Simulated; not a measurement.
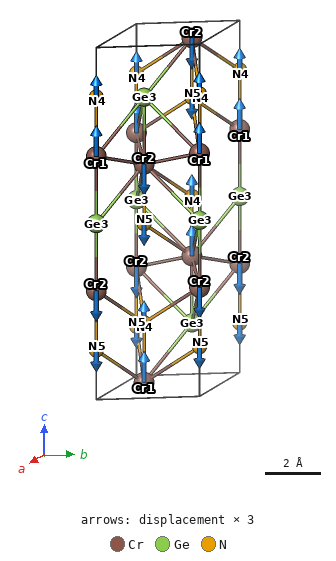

A relaxation of a crystal of Cr2GeN2 (a generated structure, set up in R-3m) (coarse preliminary run). The starting structure is drawn; blue arrows show the displacements (the part carried along by the change of the cell is left out), 3 times their true length.

The picture is a ball-and-stick view of the conventional cell (3 times the calculation's cell), seen slightly off an axis. Lengths and directions refer to the drawn axes.

Computed with DFT PBE, scalar-relativistic, plane waves, PAW. (plane-wave cutoff 420 eV; k-point mesh 6 × 6 × 6; occupations gaussian; smearing width 0.1 eV; collinear spin; cell and atoms relaxed; force threshold 0.04 eV/Å; at most 70 steps)

Atoms of which element are displaced furthest, and by how much?

Answer. Chromium: up to 0.40 Å, against 0.28 Å for nitrogen.

What did the optimiser do to the structure, and how much energy did it gain?

Answer. The largest moves relative to the cell, 0.40 Å, are those of Cr1 and Cr2. Cr1 goes along +c. By element the largest moves are Cr 0.40 Å, N 0.28 Å. Ge stays in place. The drawn cell changes as follows: a = b 3.819 → 4.064 Å (+6.4 %), c 13.343 → 11.276 Å (−15.5 %); the volume changes by −4.3 %. Near-neighbour distances that change, for instance: Cr1–N4 2.258 → 1.793 Å, Cr1–Cr2 2.295 → 2.700 Å, Cr1–Ge3 2.915 → 2.640 Å, Cr1–N5 2.699 → 2.429 Å. Among the angles between lasting bonds that change: Ge3–Cr1–Ge3 81.9° → 100.6°, Ge3–Cr1–Ge3 130.8° → 117.3°. The space group stays R-3m (No. 166). Over 9 accepted moves (11 points after the start) the energy falls by 505 meV per atom. The largest force component goes from 2.5 to 0.035 eV/Å. Pressure: −4.98 GPa at the start and 0.19 GPa at the end. At 2 points the geometry stayed and the basis and grid were re-selected for the new cell (energy shift of 2.0 meV per atom at most each time). The program noted that the starting moments weren't kept. The run may lie on a higher electronic state than the lowest, so the end point isn't shown to be the ground-state structure.

Time and hardware: the PBE cell relaxation behind this (5 atoms in its input) took 2.2 min (wall time) on one thread of Intel Xeon Platinum 8259CL (Skylake/Cascade Lake), with a peak memory of 0.56 GiB. The command was `dft run input.yaml --threads 1 --pin off --max-ram 2560MiB --backend cpu --events-out ev --progress --plain --runs-dir out`. The host was shared with other jobs. The program was a development build.
